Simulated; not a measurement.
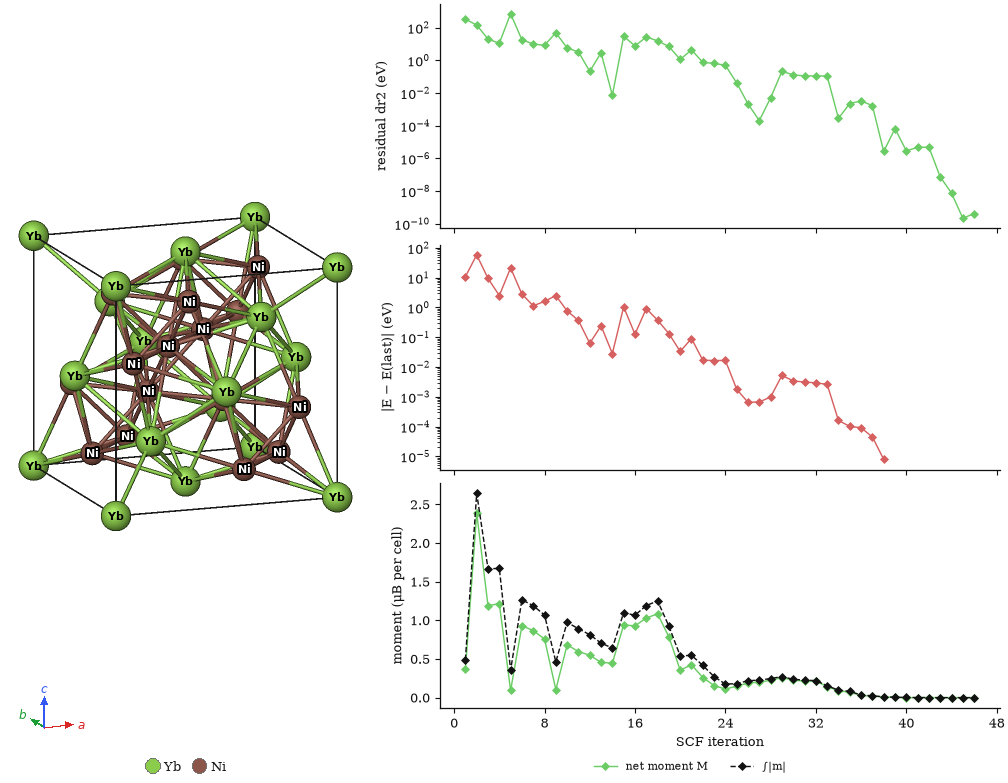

Beside the plot: the structure in its conventional cell.

The plot shows the SCF iterations of a calculation: density residual dr2, distance of the Harris–Foulkes energy from its last value, magnetic moments. Energy differences below 3 × 10⁻⁶ eV aren't drawn. dr2 is the charge part; the magnetisation has a residual of its own.

Program: an electronic-structure code.

```
crystal:
  lattice:
    - [0.0, 3.56129579, 3.56129579]
    - [3.56129579, 0.0, 3.56129579]
    - [3.56129579, 3.56129579, 0.0]
  atoms:
    - { symbol: Yb, position: [0.75, 0.75, 0.75] }
    - { symbol: Yb, position: [0.5, 0.5, 0.5] }
    - { symbol: Ni, position: [0.125, 0.125, 0.125], spin: 0.8 }
    - { symbol: Ni, position: [0.625, 0.125, 0.125], spin: 0.8 }
    - { symbol: Ni, position: [0.125, 0.625, 0.125], spin: 0.8 }
    - { symbol: Ni, position: [0.125, 0.125, 0.625], spin: 0.8 }
basis:
  ecutwfc: 420
kpoints:
  mp_grid: { grid: [4, 4, 4] }
hamiltonian:
  xc: pbesol
scf:
  occupations: { method: gaussian, width: 0.1 }
  lower_state_search: "off"
output:
  forces: true
  stress: true
  eigenvalues: true
  populations: true
  hubbard: { sites: [{ species: Yb, l: f }] }
magnetization:
  spin_polarized: true
```

Command:
```bash
dft run input.yaml --threads 8 --pin off --max-ram 14336MiB --backend cpu --events-out ev --progress --plain --runs-dir out
```

**Did the calculation converge?**

Converged, in 46 iterations. The residual falls unevenly and jumps up by a factor of two or more 10 times on the way down, most sharply at step 15 (by about 4 orders of magnitude). The program keeps the magnetisation out of the quasi-Newton mixer until iteration 8 and then restarts the mixer with it. The state reached needn't be the lowest one. The program put off closing at iteration 43, as the moment had not settled.

**Read the residual at the first and at the last step drawn.**

It starts near 300 and ends near 4 × 10⁻¹⁰ eV.

**What happens to the magnetisation?**

The net moment goes from 0.4 to 0.0 μB per cell, with excursions between 0.0 and 2.4 on the way. ∫|m| ends at 0.0 μB, so the magnetism dies out.

Run time: the PBEsol single point behind this (6 atoms in its input) took 5.8 s of wall time on 8 threads of Intel Xeon Platinum 8375C (Ice Lake), with a peak memory of 0.63 GiB. The host was shared, so the time is rough. The program was a development build.
